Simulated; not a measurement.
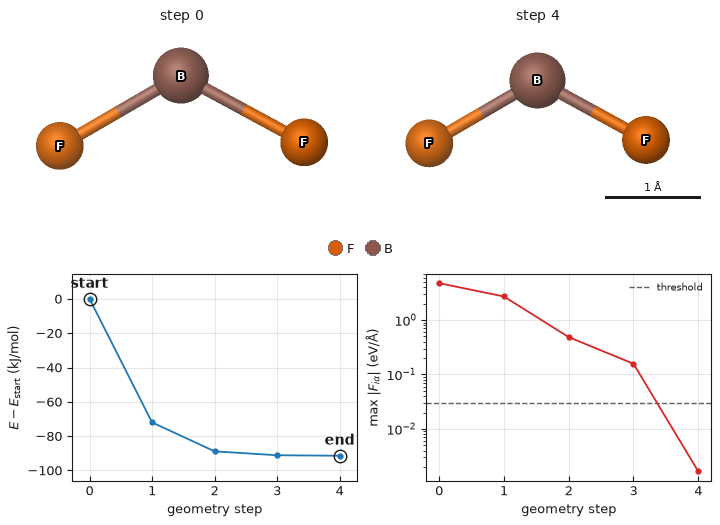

First and last geometry of a relaxation of BF$_{2}$ (multiplicity 2) (coarse preliminary run), with the history of the run. A ball-and-stick model, seen face on.

The start comes from a force field.

These are results of UKS PBE-D4/def2-SVP, not measurements. (force threshold 0.03 eV/Å; at most 200 steps)

Did the run converge, and what did it change?

Answer. It converged. The largest move after the best rigid fit is that of an F atom, 0.15 Å. Largest moves by element: F 0.15 Å, B 0.05 Å. Among the contacts that change: B–F 1.494 → 1.318 Å. After 4 geometry steps the energy has fallen by 91.4 kJ/mol. Largest force component: 4.8 eV/Å at the start, 0.0017 eV/Å at the end.

The run behind this (3 atoms in its input) needed 3.3 s (wall time) on 2 threads (processor not recorded). The program was a development build.
